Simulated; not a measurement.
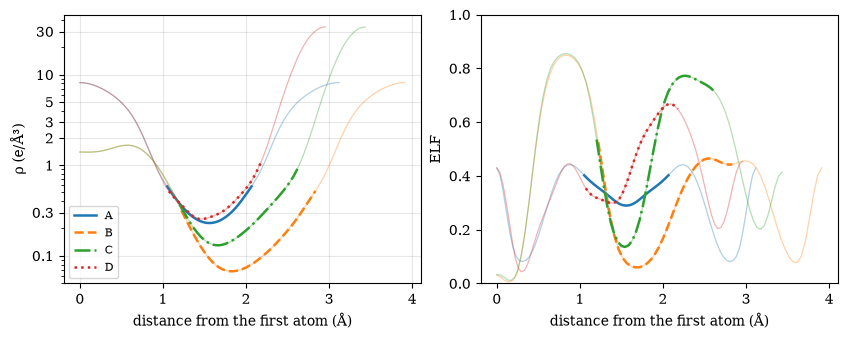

LaBi$_{2}$As$_{3}$. Valence electron density and electron localisation function along straight lines between neighbouring atoms. Thin, pale parts lie inside the atomic spheres.

Space group Cmmm; a cell that goes back to a database of computed crystals (as listed there, or changed since), not necessarily the ambient phase; started from the CeAl2Cu3-65 prototype, which need not be the ambient phase; not relaxed (largest force 0.3 eV/Å).

These are results of DFT, r2SCAN+rVV10, plane waves, PAW, not measurements.

In a PAW calculation such maps are meaningful between the atoms, not at the nuclei.

```yaml
crystal:
  lattice:
    - [6.23257, 0.00000, 0.00000]
    - [0.00000, 10.03873, 0.00000]
    - [0.00000, 0.00000, 5.12148]
  atoms:
    - { symbol: La, position: [0.00000, 0.50000, 0.00000] }
    - { symbol: La, position: [0.50000, 0.00000, 0.00000] }
    - { symbol: Bi, position: [0.25000, 0.25000, 0.50000] }
    - { symbol: Bi, position: [0.75000, 0.75000, 0.50000] }
    - { symbol: Bi, position: [0.25000, 0.75000, 0.50000] }
    - { symbol: Bi, position: [0.75000, 0.25000, 0.50000] }
    - { symbol: As, position: [0.00000, 0.85657, 0.00000] }
    - { symbol: As, position: [0.50000, 0.35657, 0.00000] }
    - { symbol: As, position: [0.00000, 0.14343, 0.00000] }
    - { symbol: As, position: [0.50000, 0.64343, 0.00000] }
    - { symbol: As, position: [0.00000, 0.00000, 0.50000] }
    - { symbol: As, position: [0.50000, 0.50000, 0.50000] }
```

### Which curve belongs to which contact (Bi–As, Bi–Bi, La–As and La–Bi)? The first atom named is at distance zero.

Curve A: Bi–Bi (3.12 Å): ρ at the midpoint is about 0.23 e/Å³; the ELF is about 0.30 at the midpoint: no shared electron pair shows on this line. Curve B: La–Bi (3.91 Å): ρ is about 0.07 e/Å³ halfway; the ELF is about 0.15 at the midpoint (no localised pair shows between them). Curve C: La–As (3.43 Å): the density is about 0.13 e/Å³ at the midpoint; the ELF peaks at about 0.75 in the valence shell of As, 1.2 Å from its nucleus, and drops to about 0.15 between the two atoms. Curve D: Bi–As (2.95 Å): ρ at the midpoint is about 0.25 e/Å³; the ELF is about 0.30 at the midpoint.

Timing: the r2SCAN+rVV10 single point behind this (6 atoms in its input) took 92 s of wall time on 2 threads of Intel Xeon at 2.5 GHz (Skylake/Cascade Lake), with a peak memory of 1.2 GiB. The command was `dft run input.yaml --threads 2 --pin off --max-ram 2211MiB --backend cpu --events-out ev --progress --plain --runs-dir out`. The host was shared, so the time is rough. The program was a development build.
